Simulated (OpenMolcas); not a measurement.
**One shape, several levels: BNH4 (SMILES BN)**

Aim: a comparison of 3 runs (B3LYP/STO-3G, M06-2X/STO-3G, PBE0/STO-3G) of BNH4. 

Program for the calculation: OpenMolcas 26.06.

## Step 1: The system as given

BNH4: 6 atoms, total charge 0, spin state singlet. SMILES: `BN`. The N2–H5 distance was set to 1.760 Å, away from the relaxed value. At this shape a bond of the SMILES string is far longer than usual.

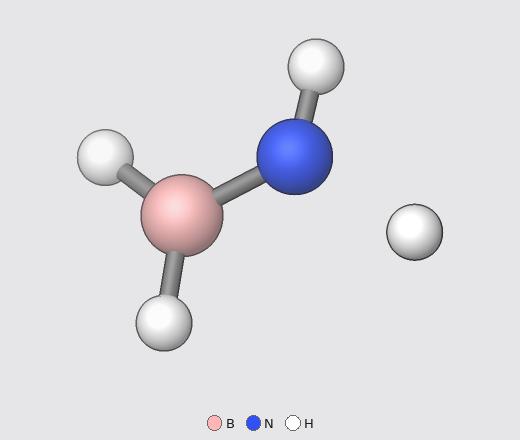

The structure, seen from a chosen angle (boron pink, nitrogen blue, hydrogen white).

## Step 2: The energy at B3LYP/STO-3G (run 1)

test.inp

```
>>> EXPORT MOLCAS_PRINT=2
&GATEWAY
BasLib
$CurrDir
Coord
6
angstrom
B        0.072581      -1.156840       0.523117
N        0.346881       0.200160       0.559517
H        0.426581      -1.845240       1.436217
H       -0.511219      -1.605940      -0.420483
H       -0.121600       1.313700      -0.720800
H        0.832781       0.644160       1.320017
Basis
STO-3G
Group
NoSym
&SEWARD
GridInput
Grid=UltraFine
End of Grid
&SCF
KSDFT
B3LYP
Thresholds
1e-10 1e-07 1e-07 1e-05
PrOrbitals
1 1
```

The basis set STO-3G is read from a file made from the Basis Set Exchange's data (not shown).

The run is started by

```console
export MOLCAS_MEM=1860
pymolcas test.inp > test.log
```

Log:

```text
--- Start Module: gateway ---
[...]
--- Stop Module: gateway /rc=_RC_ALL_IS_WELL_ ---
--- Start Module: seward ---
[...]
      Basis functions           14
--- Stop Module: seward /rc=_RC_ALL_IS_WELL_ ---
--- Start Module: scf ---
[...]
       Convergence after  13 Iterations
[...]
::    Total KS-DFT energy                             -80.8407930730
[...]
      Total spin, S                                     0.0000000000
[...]
      Total electronic charge=   16.000000
      Total            charge=   -0.000000
[...]
      Dipole Moment (debye):
      Origin of the operator (angstrom)=    0.2165   -0.3938    0.5241
                   X=  4.4273E-01               Y=  2.0542E+00               Z=  1.0756E-01           Total=  2.1042E+00
      Quadrupole Moment (debye*angstrom):
[...]
--- Stop Module: scf /rc=_RC_ALL_IS_WELL_ ---
[...]
```

Run time: 4.5 s. Hardware: 1 thread of Arm Neoverse V2, shared host; peak memory 0.37 GiB.

## Step 3: The energy at M06-2X/STO-3G (run 2)

test.input

```
&GATEWAY
  BASLIB=$CurrDir
  COORD
  6
  angstrom
  B        0.072581      -1.156840       0.523117
  N        0.346881       0.200160       0.559517
  H        0.426581      -1.845240       1.436217
  H       -0.511219      -1.605940      -0.420483
  H       -0.121600       1.313700      -0.720800
  H        0.832781       0.644160       1.320017
  BASIS=STO-3G
  GROUP=NoSym

&SEWARD
  GRIDINPUT
  Grid=UltraFine
  End of Grid

&SCF
  KSDFT=M062X
  THRESHOLDS=1e-10 1e-07 1e-07 1e-05
  PRORBITALS=1 1
```

The basis set STO-3G is read from a file made from the Basis Set Exchange's data (not shown).

The run is started by

```console
export MOLCAS_MEM=1860
pymolcas test.input > test.log
```

Log:

```text
--- Start Module: gateway ---
[...]
--- Stop Module: gateway /rc=_RC_ALL_IS_WELL_ ---
--- Start Module: seward ---
[...]
      Basis functions           14
--- Stop Module: seward /rc=_RC_ALL_IS_WELL_ ---
--- Start Module: scf ---
[...]
       Convergence after  11 Iterations
[...]
::    Total KS-DFT energy                             -80.8133436092
[...]
      Total spin, S                                     0.0000000000
[...]
      Total electronic charge=   16.000000
      Total            charge=   -0.000000
[...]
      Dipole Moment (debye):
      Origin of the operator (angstrom)=    0.2165   -0.3938    0.5241
                   X=  4.0082E-01               Y=  2.1381E+00               Z= -1.3868E-03           Total=  2.1754E+00
      Quadrupole Moment (debye*angstrom):
[...]
--- Stop Module: scf /rc=_RC_ALL_IS_WELL_ ---
[...]
```

It took 4.5 s on 1 thread of Arm Neoverse V2, shared host; peak memory 0.37 GiB.

## Step 4: The energy at PBE0/STO-3G (run 3)

test.input

```
&GATEWAY
 BasLib
 $CurrDir
 Coord
 6
 angstrom
 B        0.072581      -1.156840       0.523117
 N        0.346881       0.200160       0.559517
 H        0.426581      -1.845240       1.436217
 H       -0.511219      -1.605940      -0.420483
 H       -0.121600       1.313700      -0.720800
 H        0.832781       0.644160       1.320017
 Basis
 STO-3G
 Group
 NoSym

&SEWARD
 GridInput
 Grid=UltraFine
 End of Grid

&SCF
 KSDFT
 PBE0
 Thresholds
 1e-10 1e-07 1e-07 1e-05
 PrOrbitals
 1 1
```

The basis set STO-3G is read from a file made from the Basis Set Exchange's data (not shown).

The run is started by

```console
export MOLCAS_MEM=1860
pymolcas test.input > test.log
```

Log:

```text
--- Start Module: gateway ---
[...]
--- Stop Module: gateway /rc=_RC_ALL_IS_WELL_ ---
--- Start Module: seward ---
[...]
      Basis functions           14
--- Stop Module: seward /rc=_RC_ALL_IS_WELL_ ---
--- Start Module: scf ---
[...]
       Convergence after  13 Iterations
[...]
::    Total KS-DFT energy                             -80.7302789648
[...]
      Total spin, S                                     0.0000000000
[...]
      Total electronic charge=   16.000000
      Total            charge=   -0.000000
[...]
      Dipole Moment (debye):
      Origin of the operator (angstrom)=    0.2165   -0.3938    0.5241
                   X=  4.2716E-01               Y=  2.1331E+00               Z=  5.0150E-02           Total=  2.1760E+00
      Quadrupole Moment (debye*angstrom):
[...]
--- Stop Module: scf /rc=_RC_ALL_IS_WELL_ ---
[...]
```

Run time: 4.2 s. Hardware: 1 thread of Arm Neoverse V2, shared host; peak memory 0.37 GiB.

## Step 5: Overview of the runs

| run | level | energy (Eh) | dipole moment (D) | HOMO energy (eV) | LUMO energy (eV) | wall time |
| --- | --- | --- | --- | --- | --- | --- |
| 1 | B3LYP/STO-3G | -80.840793 | 2.10 | -5.91 | -0.32 | 4.5 s |
| 2 | M06-2X/STO-3G | -80.813344 | 2.18 | -7.61 | 1.29 | 4.5 s |
| 3 | PBE0/STO-3G | -80.730279 | 2.18 | -6.12 | 0.02 | 4.2 s |

## Step 6: Results

```
            quantity         value
 run 3: total energy  -80.73028 Eh
run 3: dipole moment        2.18 D
  run 3: HOMO energy      -6.12 eV
  run 3: LUMO energy       0.02 eV
run 3: HOMO–LUMO gap       6.14 eV
```

In words: The dipole moment (its size) runs from 2.10 D (B3LYP/STO-3G) to 2.18 D (PBE0/STO-3G). The HOMO–LUMO gap runs from 5.59 eV (B3LYP/STO-3G) to 8.90 eV (M06-2X/STO-3G). Totals of different functionals can't be ranked against each other. In runs 1, 2, 3 the basis is minimal, so the values are rough. All runs together took 13 s, the longest 4.5 s.
